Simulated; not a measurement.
## TiO2 monolayer (2H): a soft mode frozen in

Wanted: the energy along a soft mode of TiO2 monolayer (2H) and the structure at the end.

Method: DFT LDA, scalar-relativistic, plane waves, PAW.

## 1. Set-up

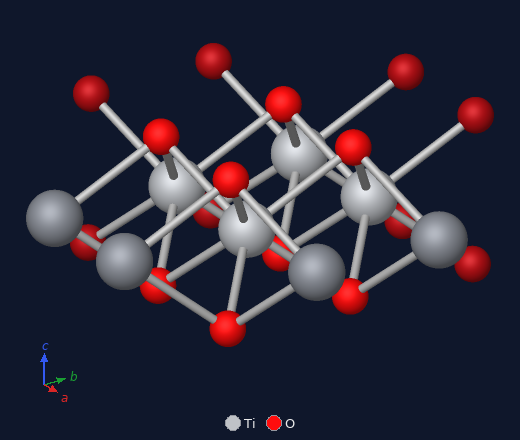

The cell as given, slightly off an axis (titanium light grey, oxygen red). 2×2×1 cells are drawn. Some periodic images of atoms are drawn too.

The cell holds 3 atoms: 1 Ti and 2 O. Its edges and angles: a = 2.824 Å, b = 2.824 Å, c = 28.700 Å, α = 90.0°, β = 90.0°, γ = 120.0°. Vacuum lies along c.

## 2. Phonons on a q mesh

The cell comes from relaxations at this level that are not shown. Stability and thermal properties need the whole zone. Linear response on a 6×6×1 q mesh gives force constants as far as a supercell of that size would.

File input.yaml:

```yaml
crystal:
  lattice:
    - [2.8240035933, 0.0, 0.0]
    - [-1.4120017967, 2.4456588521, 0.0]
    - [0.0, 0.0, 28.7]
  atoms:
    - { symbol: Ti, position: [0.3333333333, 0.6666666667, 0.3484320557] }
    - { symbol: O, position: [0.6666666667, 0.3333333333, 0.3871158937] }
    - { symbol: O, position: [0.6666666667, 0.3333333333, 0.3097482178] }
  periodic: [true, true, false]
kpoints:
  mp_grid: { grid: [12, 12, 1] }
hamiltonian:
  xc: lda
scf:
  occupations: { method: fixed }
output:
  eigenvalues: true
phonons:
  method: dfpt
  dielectric: true
  raman: true
  qmesh: [6, 6, 1]
  temperatures: { t_max: 1000, t_step: 50 }
  qpath:
    path:
      - [0.0, 0.0, 0.0]
      - [0.5, 0.0, 0.0]
      - [0.33333333, 0.33333333, 0.0]
      - [0.0, 0.0, 0.0]
    npoints: 10
  isolated: true
```

On the command line:

```bash
> dft run input.yaml --threads 8 --pin off --max-ram 14336MiB --backend cpu --events-out ev --progress --plain --runs-dir out
```

Numbers of over 12 decimals in the logs are rounded to 6 here.

The log of the run:

```text
Warning: phonons: the dynamical matrix that this run interpolates holds no multipole term above the dipole-dipole one, and a site of this crystal is no centre of inversion, so its interpolated transverse optical and acoustic branches and sound speeds can stay off near Gamma, and the density of states and the thermodynamics with them. What a run solves at a wave vector of phonons.qpoints, Gamma apart, where the deck admits one, is free of this, and under fd what a larger phonons.supercell samples
Warning: phonons.dielectric: true without phonons.rigid_motions: the static dielectric tensor ε⁰ will be withheld (ε∞, Z* and the rows of modes are given); for a crystal or a slab, whose only rigid motions are the translations, set phonons.rigid_motions: translations
Warning: crystal.symmetry: narrowed to the stabiliser of the run's FFT grids — unitary ops 12 → 6. A phonons.method: dfpt run fills in the rows of the dynamical matrix that it does not solve by its symmetry operations, which is exact only for operations that map its FFT grids onto themselves: filled in by any other, the frequencies could depend on the order in which like atoms are typed, or, by more than the grids' own error, on where the crystal sits among the grids' points. Excluded: 6 operations. The run can therefore solve more perturbations, solve them on more k-points, or both, and cost more. [rest of the remark cut]
Engine: dft, x86_64-unknown-linux-gnu
Pseudopotentials: kind: paw
Pseudopotential: Ti, paw, valence charge 12, recommended cutoff 420 eV (normal), Ti.paw
Pseudopotential: O, paw, valence charge 6, recommended cutoff 420 eV (normal), O.paw
Functional definition: SPW92
  exchange = slater_x
  correlation = pw_c
Crystal: 3 atoms, lattice volume = 198.218 Å³
Basis set: ecut = 420 eV, 3899 PW (Γ), exchange–correlation on 40×40×384 points (8 copies of the dense FFT grid, shifted against one another)
Bands: 16, of which v1, the nominal top of the filled ones, is band 12 counted from 1 (11 counted from 0)
Symmetry: 12 space group operations
k-points: 43 of 144 (irreducible under 2 space group operations, time reversal used)
Non-local potential: Ti, projectors of the file, l = 0: 3, l = 1: 2, l = 2: 3, l = 3: 1
Non-local potential: O, projectors of the file, l = 0: 2, l = 1: 2, l = 2: 1
PAW form: soft (Blöchl's): semilocal exchange-correlation on the pseudo side does not see the compensation charge
PAW frozen core: Ti, regenerated for the run's functional, and the local potential with it (the file was generated under x = pbe(κ = 0.804, μ = 0.219515), c = pbe(β = 0.066725))
PAW frozen core: O, regenerated for the run's functional, and the local potential with it (the file was generated under x = pbe(κ = 0.804, μ = 0.219515), c = pbe(β = 0.066725))
PAW one-centre angular grid: Ti, 590 points (default); XC on 64 Gauss nodes
PAW one-centre angular grid: O, 110 points (default); XC on 64 Gauss nodes
Initial density: superposition of atomic densities (neutral atoms: chi_scale 0, normalization atom), corrected by the library's trained network
Initial wavefunctions: pseudopotential atomic-orbital guess
Functional: x = slater, c = lda
SCF iter   1: F=—  HF=-3563.291529 eV  |F-HF|=—  |Δ(HF+E_count)|=         —  Δρ=9.03e-3  dr2=1.05e-1  ethr=1.77e-3  ⟨swp⟩=7.3  Hψ=4547  notcnv=0  defer=76
preconditioner: auto → none  [insulator: Δε(μ)=1.105 eV  Ē_g=9.854 eV  n_scr=16 (ndim 8)  ℏωp=10.5 eV  f_vac=0.820  ε∞_Penn≈2.1]
SCF iter   2: F=—  HF=-3563.295407 eV  |F-HF|=—  |Δ(HF+E_count)|=   3.88e-3  Δρ=9.30e-3  dr2=1.93e-1  ethr=4.39e-4  ⟨swp⟩=3.4  Hψ=1909  notcnv=0  defer=75
SCF iter   3: F=—  HF=-3563.266065 eV  |F-HF|=—  |Δ(HF+E_count)|=   2.93e-2  Δρ=3.27e-3  dr2=1.43e-2  ethr=4.39e-4  ⟨swp⟩=3.1  Hψ=1200  notcnv=0  defer=77
SCF iter   4: F=—  HF=-3563.263685 eV  |F-HF|=—  |Δ(HF+E_count)|=   2.38e-3  Δρ=9.37e-4  dr2=6.13e-4  ethr=5.97e-5  ⟨swp⟩=3.2  Hψ=1340  notcnv=0  defer=85
SCF iter   5: F=—  HF=-3563.263718 eV  |F-HF|=—  |Δ(HF+E_count)|=   3.36e-5  Δρ=1.55e-4  dr2=1.50e-5  ethr=2.55e-6  ⟨swp⟩=3.3  Hψ=1531  notcnv=0  defer=86
SCF iter   6: F=—  HF=-3563.263732 eV  |F-HF|=—  |Δ(HF+E_count)|=   1.41e-5  Δρ=3.55e-5  dr2=1.36e-6  ethr=6.24e-8  ⟨swp⟩=3.4  Hψ=1581  notcnv=0  defer=86
SCF iter   7: F=—  HF=-3563.263809 eV  |F-HF|=—  |Δ(HF+E_count)|=   7.71e-5  Δρ=8.11e-6  dr2=4.90e-8  ethr=5.69e-9  ⟨swp⟩=3.5  Hψ=1571  notcnv=0  defer=79
SCF iter   8: F=—  HF=-3563.263810 eV  |F-HF|=—  |Δ(HF+E_count)|=   6.37e-7  Δρ=1.72e-6  dr2=3.13e-9  ethr=2.04e-10  ⟨swp⟩=3.8  Hψ=1394  notcnv=0  defer=79
SCF iter   9: F=-3563.263810 eV  HF=-3563.263810 eV  |F-HF|=1.18e-11  |Δ(HF+E_count)|=   1.68e-9  Δρ=1.48e-7  dr2=1.94e-11  ethr=1.00e-12  ⟨swp⟩=17.7  Hψ=7788  notcnv=0
SCF 1 converged in 9 iterations: F = -3563.263810 eV  dr2 = 1.94e-11
  greatest PAW one-centre occupation: 0.999 electrons in one spin orbital (limit 2), on the Ti atom at site 0 (counted from 0), in its partial waves of l = 0
DFPT response loops at Γ: preconditioner auto → none (the input reference at scf.mixing.eps_inf says where Resta's filter doesn't serve); β = 0.50; Broyden in place of MSR1
── the response to a field inside a basis, on 12×12×1 k-points: an SCF that follows is theirs, and a resumed run solves both again ──
Bands: 13, of which v1, the nominal top of the filled ones, is band 12 counted from 1 (11 counted from 0)
k-points: 42 of 144 (irreducible under 2 space group operations, time reversal used)
Initial density: handed on by an earlier stage of this run
Initial wavefunctions: pseudopotential atomic-orbital guess (no wavefunctions were taken with the density)
Eigensolver: Dense (42 Hₖ)
SCF iter   1: F=—  HF=-3563.267191 eV  |F-HF|=—  |Δ(HF+E_count)|=         —  Δρ=2.53e-4  dr2=2.59e-5  ethr=1.00e-1
preconditioner: auto → none  [insulator: Δε(μ)=1.175 eV  Ē_g=7.747 eV  n_scr=16 (ndim 8)  ℏωp=10.5 eV  f_vac=0.816  ε∞_Penn≈2.9]
SCF iter   2: F=—  HF=-3563.267186 eV  |F-HF|=—  |Δ(HF+E_count)|=   4.86e-6  Δρ=1.40e-4  dr2=3.37e-5  ethr=1.08e-7
SCF iter   3: F=—  HF=-3563.267188 eV  |F-HF|=—  |Δ(HF+E_count)|=   1.80e-6  Δρ=1.50e-4  dr2=4.26e-5  ethr=1.08e-7
SCF iter   4: F=—  HF=-3563.267181 eV  |F-HF|=—  |Δ(HF+E_count)|=   6.84e-6  Δρ=2.02e-5  dr2=3.10e-7  ethr=1.08e-7
SCF iter   5: F=—  HF=-3563.267181 eV  |F-HF|=—  |Δ(HF+E_count)|=   2.45e-8  Δρ=3.01e-6  dr2=4.91e-9  ethr=1.29e-9
SCF iter   6: F=-3563.267181 eV  HF=-3563.267181 eV  |F-HF|=6.46e-11  |Δ(HF+E_count)|=  7.99e-10  Δρ=3.06e-7  dr2=8.66e-11  ethr=2.05e-11
SCF 1 converged in 6 iterations: F = -3563.267181 eV  dr2 = 8.66e-11
DFPT response loops at Γ: mixed as the last ones told, above
DFPT response loops at Γ: mixed as the last ones told, above
NSCF: frozen V_eff on 19 k-points
NSCF: frozen V_eff on 156 k-points
DFPT response loops at q = (0, 0.166667, 0) (fractional): mixed as the last ones told, above
NSCF: frozen V_eff on 156 k-points
DFPT response loops at q = (0, 0.333333, 0) (fractional): mixed as the last ones told, above
NSCF: frozen V_eff on 86 k-points
DFPT response loops at q = (0, -0.5, 0) (fractional): mixed as the last ones told, above
NSCF: frozen V_eff on 288 k-points
DFPT response loops at q = (0.166667, 0.166667, 0) (fractional): mixed as the last ones told, above
NSCF: frozen V_eff on 288 k-points
DFPT response loops at q = (0.166667, 0.333333, 0) (fractional): mixed as the last ones told, above
NSCF: frozen V_eff on 156 k-points
DFPT response loops at q = (0.333333, 0.333333, 0) (fractional): mixed as the last ones told, above
SCF converged after 9 iterations
Free energy (F): -3563.263810 eV
Harris-Foulkes:  -3563.263810 eV  (|F-HF|=1.18e-11)
Internal energy: -3563.263810 eV  (E = F + TS)
E sigma→0 (E₀):  -3563.263810 eV
Fermi energy:    -8.890099 eV
--- Per-component energies (eV) ---
  E_band       = -617.647512
  E_kinetic    = 622.412466
  E_local      = -47721.069444  (includes V_loc(G=0)·N_el)
  E_nonlocal   = 107.642003
  E_hartree    = 23462.310796
  E_xc         = -242.591834
  E_vxc        = -309.321271  (∫ρ·V_xc dr)
  E_paw        = -1291.014977  (= ΣΔE_a)
  E_vpaw       = -241.937858  (= ΣTr[D̂ρ^β])
  E_aug_tail   = 0.005121  (compensation charges beyond the density's cutoff)
  E_ewald      = 21498.522267
  E_core_change = 0.519793  (= ΣΔE_core)
  E_smearing   = -0.000000  (= −TS)
  E_closure    = -0.000000  (closes the sum)
  Σ components = -3563.263810   (vs F -3563.263810, Δ=0.00e0)
--- Band table (eV; the first three rows and the last of 43) ---
  k-point 0: bands = [... 8 lower, -11.9366, -10.5108, -10.5108, -9.1977, -5.6259, -4.3864, -4.3864, -4.3739]
  k-point 1: bands = [... 8 lower, -11.8408, -10.7106, -10.6260, -9.0866, -5.8655, -4.4439, -4.4082, -4.2902]
  k-point 2: bands = [... 8 lower, -11.5757, -11.1329, -10.9163, -8.9522, -6.4334, -4.4932, -4.4636, -4.1477]
  k-point 42: bands = [... 8 lower, -11.9560, -11.1724, -10.9618, -9.0995, -7.7135, -5.1204, -3.9227, -3.7784]
--- Phonons (Γ-DFPT): 6 representative perturbations + reference, on 43 of 144 k-points (Σ response iterations 32) ---
  ASR residual: 1.845e-4 → 0.000e0 eV/Å²; symmetrization residual: 8.001e-6 eV/Å²
  The last average, over the group as it would stand without the narrowing to the FFT grids, took up to 3.114e-7 eV/Å² of the zone centre's force constants
  ASR residual per site (eV/Å²): 2.74e-5 1.85e-4 1.84e-4
  Γ frequencies (cm⁻¹): -307.32 -307.32 0.00 0.00 0.00 442.84 442.84 638.51 748.15
  ε∞ (high-frequency dielectric tensor):
        1.967670     0.000000     0.000000
       -0.000000     1.967670     0.000000
        0.000000     0.000000     1.117435
  α∞ (the layer's polarisability for a field applied outside it; Å, Gaussian; ε∞ is over the cell's 28.700 Å):
        2.210036     0.000000     0.000000
       -0.000000     2.210036     0.000000
        0.000000     0.000000     0.268206
  ε⁰ (static dielectric tensor): not given — the deck does not say what the cell's rigid motions are, and on a molecule in a box or a wire the rigid rotations would enter the sum over the modes at Γ. For a crystal or a slab, whose only rigid motions are the translations, set phonons.rigid_motions: translations.
  Born effective charges Z* (e; rows j = field, columns β = displacement):
    site 0:
         4.91905    0.00000    0.00000
        -0.00000    4.91905    0.00000
         0.00000    0.00000    0.63725
    site 1:
        -2.45953    0.00000    0.00000
         0.00000   -2.45953    0.00000
        -0.00000    0.00000   -0.31863
    site 2:
        -2.45953   -0.00000   -0.00000
         0.00000   -2.45953   -0.00000
         0.00000   -0.00000   -0.31863
  Z* charge neutrality: 9.554e-4 e pre-enforcement
  solved inside a basis spanned on kpoints, on 12×12×1 k-points: ε∞ is read to err by 4.3e-3, Z* by 1.7e-2 e (field_mesh: kpoints solves on kpoints); Z* is corrected for what the basis lacks
  Raman tensors (in the event stream and the table raman_tensors.tsv): an entry may err by 7.2e-2 Å², one of the second-order susceptibility by 9.1e-2 pm/V (basis, points and sum rule); their sum over the sites missed zero by 8.444e-5 Å² ahead of its enforcement
  optical modes at Γ without the LO–TO term, one row a degenerate level:
      ω (cm⁻¹)  modes    IR ((D/Å)²/amu)  static Raman (Å⁴/amu)  depolarisation
       -307.32      2             0.0000                16.9638           0.750
        442.84      2            58.2173               137.2861           0.750
        638.51      1             0.4885                 0.0000               —
        748.15      1             0.0000               261.2310           0.111
--- Phonons (arbitrary-q DFPT): 7 irreducible q on the 6×6×1 mesh ---
  q = [0.0000, 0.0000, 0.0000] (star 1, of the zone-centre solve; hermiticity 2.78e-7, symmetrization 1.39e-7, taken by the last average 1.08e-8): -307.32 -307.32 -0.00 0.00 0.00 442.84 442.84 638.51 748.15
  q = [0.0000, 0.1667, 0.0000] (star 6, 9 solved perturbations on 78 of 144 k-point pairs; hermiticity 4.90e-7, symmetrization 6.11e-11, taken by the last average 7.04e-8): -248.77 -246.18 68.95 116.86 223.41 426.97 571.81 660.15 745.64
  q = [0.0000, 0.3333, 0.0000] (star 6, 9 solved perturbations on 78 of 144 k-point pairs; hermiticity 3.37e-7, symmetrization 1.13e-9, taken by the last average 3.31e-8): -238.91 82.29 213.07 256.05 395.59 415.25 485.71 632.63 745.41
  q = [0.0000, -0.5000, 0.0000] (star 3, 9 solved perturbations on 43 of 144 k-point pairs; hermiticity 1.31e-5, symmetrization 1.33e-5, taken by the last average 2.00e-7): -267.89 204.45 255.87 329.37 377.50 450.44 538.82 567.49 744.52
  q = [0.1667, 0.1667, 0.0000] (star 6, 6 solved perturbations in 666 linear systems a pass and spin channel, the states on 144 of 144 k-point pairs; hermiticity 1.17e-7, symmetrization 5.76e-11, taken by the last average 2.07e-8): -234.23 -93.09 213.25 227.56 344.25 409.60 505.30 645.15 744.14
  q = [0.1667, 0.3333, 0.0000] (star 12, 9 solved perturbations on 144 of 144 k-point pairs: no pair is spared here; hermiticity 1.77e-7, symmetrization 0.00e0, taken by the last average 6.79e-8): -277.46 205.56 311.83 326.23 391.47 453.92 477.79 589.26 741.06
  q = [0.3333, 0.3333, 0.0000] (star 2, 6 solved perturbations in 327 linear systems a pass and spin channel, the states on 78 of 144 k-point pairs; hermiticity 5.47e-6, symmetrization 2.00e-6, taken by the last average 5.38e-8): -302.34 246.79 353.73 364.99 441.81 462.41 466.19 539.91 736.57
  sum rule: each row above includes the acoustic sum rule's correction from the zone centre's row sums; it moved no ω² by more than (1.77 cm⁻¹)²
  mesh force constants: q→R imaginary residual 1.39e-16; ASR residual 1.845e-4 → 0.000e0 eV/Å²; symmetrization residual 4.263e-14 eV/Å²
  interpolated dispersion: 31 rows × 9 modes
  density of states and harmonic sums: on the 30×30×1 q-mesh, interpolated from the force constants of a 6×6×1 supercell (with the dipole–dipole term)
  largest difference from the sums on the solved wave vectors: F 2.19e-2 eV, S 3.00e-5 and C_V 7.97e-6 eV/K
  zero-point energy: 0.201511 eV/cell   skipped modes (ω ≤ 0): 128, of them read as no rigid motion or as one in doubt: 125 (1.348e0 modes/cell left out, lowest -307.32 cm⁻¹)   left out of the sums: 1.50e-1 of the cell's modes: C_V's classical limit lies that fraction below 3 k_B per atom; for a crystal, a wire or a layer, F and S can be off by more, and a phonons.interpolated_qmesh denser along its periods is the remedy for the sampling
```

Elapsed: 3.6 min, on 8 threads of Intel Xeon 6975P-C (Granite Rapids), shared host; peak memory 2.1 GiB.

The column dr2 measures how far the density is from self-consistency, as an energy; F and HF (Harris–Foulkes) agree once it is small.

Numbers from this step:

* gap on the k-mesh: 1.177 eV
* sum-rule residual before enforcement: 1.85e-4 eV/Å²
* miss of the charge sum rule: 9.55e-4 e
* estimated error of the dielectric tensor: 0.004343
* estimated error of the Born charges: 0.01738 e
* lowest frequency on the path: -307.3 cm⁻¹
* point group: -6m2
* highest frequency on the path or at a solved wavevector: 748.2 cm⁻¹
* area per atom: 2.302 Å²
* highest optical mode at the zone centre (no LO-TO term): 748.1 cm⁻¹
* lowest optical zone-centre mode: -307.3 cm⁻¹
* largest Born charge (third of the trace): 3.492 e
* lowest mode on the q mesh (acoustic modes at Γ apart): -307.3 cm⁻¹

Frequencies (cm⁻¹) solved at each irreducible wavevector; negative means imaginary. Frequencies by wavevector, by row:

| q in reciprocal lattice units | star | mode 1 | mode 2 | mode 3 | mode 4 | mode 5 | mode 6 | mode 7 | mode 8 | mode 9 |
| --- | --- | --- | --- | --- | --- | --- | --- | --- | --- | --- |
| 0 0 0 | 1 | -307.3 | -307.3 | 0 | 0 | 0 | 442.8 | 442.8 | 638.5 | 748.1 |
| 0 0.1667 0 | 6 | -248.8 | -246.2 | 69 | 116.9 | 223.4 | 427 | 571.8 | 660.1 | 745.6 |
| 0 0.3333 0 | 6 | -238.9 | 82.3 | 213.1 | 256.1 | 395.6 | 415.2 | 485.7 | 632.6 | 745.4 |
| 0 -0.5 0 | 3 | -267.9 | 204.4 | 255.9 | 329.4 | 377.5 | 450.4 | 538.8 | 567.5 | 744.5 |
| 0.1667 0.1667 0 | 6 | -234.2 | -93.1 | 213.2 | 227.6 | 344.2 | 409.6 | 505.3 | 645.1 | 744.1 |
| 0.1667 0.3333 0 | 12 | -277.5 | 205.6 | 311.8 | 326.2 | 391.5 | 453.9 | 477.8 | 589.3 | 741.1 |
| 0.3333 0.3333 0 | 2 | -302.3 | 246.8 | 353.7 | 365 | 441.8 | 462.4 | 466.2 | 539.9 | 736.6 |

Interpolated from a 6×6×1 q mesh, with the LO-TO term (at Γ the limit along the path; where Γ stands inside the path, tables give the limit on arrival). The phonon branches at the labelled points (cm⁻¹):

| point | branch 1 | branch 2 | branch 3 | branch 4 | branch 5 | branch 6 | branch 7 | branch 8 | branch 9 |
| --- | --- | --- | --- | --- | --- | --- | --- | --- | --- |
| Γ | -307 | -307 | 0 | 0 | 0 | 443 | 443 | 638 | 748 |
| M | -268 | 204 | 256 | 329 | 378 | 450 | 539 | 568 | 744 |
| K | -302 | 247 | 354 | 365 | 442 | 462 | 466 | 540 | 737 |
| Γ | -307 | -307 | 0 | 0 | 0 | 443 | 443 | 638 | 748 |

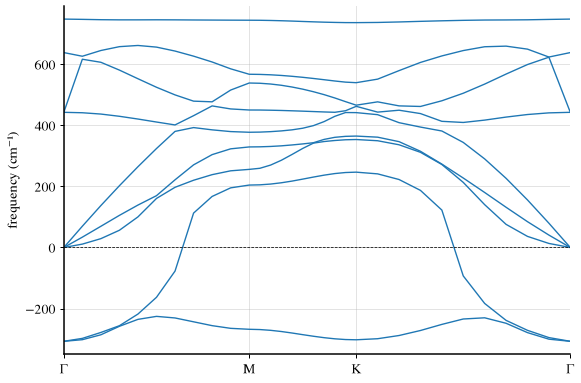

Phonon branches along the path.

Symmetry leaves 7 wavevectors to solve. The lowest mode among them, the acoustic zeros apart, lies at Γ and is imaginary, 307.3i cm⁻¹, so the energy falls along it.

## 3. The mode frozen in, largest atomic shift 0 Å

The mode followed lies at Γ with frequency 307.3i cm⁻¹ and is 2-fold degenerate, the softest among the wavevectors solved. At small amplitude the distorted cell has space group no. 5 by a symmetry search on the positions. The undistorted cell that holds it gives the zero of energy on the same k mesh.

input.yaml, the sections that differ from step 2:

```yaml
scf:
  occupations: { method: gaussian, width: 0.02 }
output:
  forces: true
  stress: true
  eigenvalues: true
# crystal, kpoints, hamiltonian: as in step 2
# phonons: removed
```

The log of the run:

```text
[...]
Crystal: 3 atoms, lattice volume = 198.218 Å³
Basis set: ecut = 420 eV, 3899 PW (Γ)
Bands: 16, of which v1, the nominal top of the filled ones, is band 12 counted from 1 (11 counted from 0)
Symmetry: 12 space group operations
[...]
k-points: 19 of 144 (time reversal used)
[...]
--- Band table (eV; the first three rows and the last of 19) ---
  k-point 0: bands = [... 8 lower, -11.9365, -10.5108, -10.5108, -9.1976, -5.6258, -4.3864, -4.3864, -4.3739]
  k-point 1: bands = [... 8 lower, -11.8407, -10.7105, -10.6260, -9.0866, -5.8654, -4.4438, -4.4081, -4.2901]
  k-point 2: bands = [... 8 lower, -11.5757, -11.1329, -10.9162, -8.9521, -6.4334, -4.4931, -4.4635, -4.1476]
  k-point 18: bands = [... 8 lower, -12.1477, -11.9656, -10.6472, -9.3144, -7.5052, -5.7804, -3.5292, -3.5126]
[key lines of the parts left out:]
SCF converged after 7 iterations
Free energy (F): -3563.263842 eV
Fermi energy:    -8.301725 eV
P = ½ c Tr σ = -0.0002 N/m
```

Run time: 0.78 s. Hardware: 8 threads; peak memory 0.51 GiB; 3.4 s of CPU time.

Numbers from this step:

- energy from the undistorted cell: 0 meV/atom

[end of part 1 of 3]

[Logs are printed without paths, hosts, clocks, repeated set-up lines and the standing remarks that a program may print on its own settings, such as how far it seeks lower states.]

[Hosts, paths, dates, database ids (printed as entryN), source tags and the programs' standing remarks are cut or masked in the printed files.]
